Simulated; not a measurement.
# Ligand exchange: SiH2(NH2)(SiH3) + C2H9GaN2 → SiH(NH2)2(SiH3) + C2H8GaN

Species: SiH2(NH2)(SiH3), singlet; C2H9GaN2 `C[CH2][Ga]([NH2])[NH2]`, singlet; SiH(NH2)2(SiH3), singlet; C2H8GaN `C[CH2][GaH][NH2]`, singlet. The partners trade H for NH2: Si–H and Ga–NH2 bonds give way to Si–NH2 and Ga–H.

Shapes, held fixed at every level: PBE0-D4/def2-TZVP. Flexible molecules stand in one conformer, not always the lowest. Programs: an electronic-structure code. Electronic energies: no zero-point or thermal term.

```
                level                    kind  ΔE (kJ/mol)
        HF/def2-TZVPP            Hartree–Fock        -22.2
     SPW92/def2-TZVPP                     LDA        -33.0
   PBE0-D4/def2-TZVPP           global hybrid        -27.1
r2SCAN0-D4/def2-TZVPP           global hybrid        -27.9
   wB97M-V/def2-TZVPP  range-separated hybrid        -28.8
    B2PLYP/def2-TZVPP           double hybrid        -23.7
       MP2/def2-TZVPP     perturbation theory        -20.1
```

MP2/def2-TZVPP gives ΔE = -20.1 kJ/mol; the levels span -33.0 to -20.1. The median of the levels is -27.1. No measured value is set beside it here. Relativity is left out for Ga. Outer-core shells of Ga are correlated, in sets that cover them unevenly.

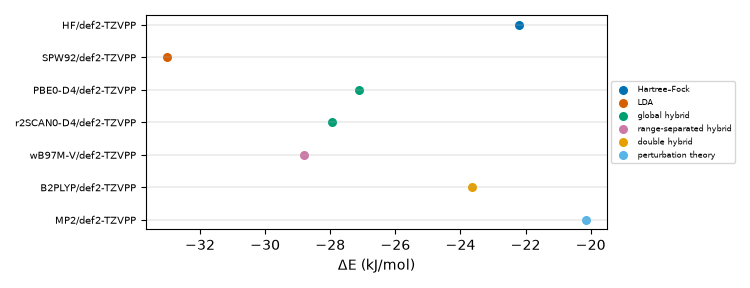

The values of the table, level by level.

Run times: 27 timed runs behind this (inputs of 10 to 14 atoms) took 1.5 s to 4.9 min of wall time each (median 7.5 s), on 2 to 4 threads of Arm Neoverse V1 or Arm Neoverse V2 (where recorded), plus one NVIDIA H100 GPU for one of the runs. Some hosts and some GPUs were shared, and the program was a development build.
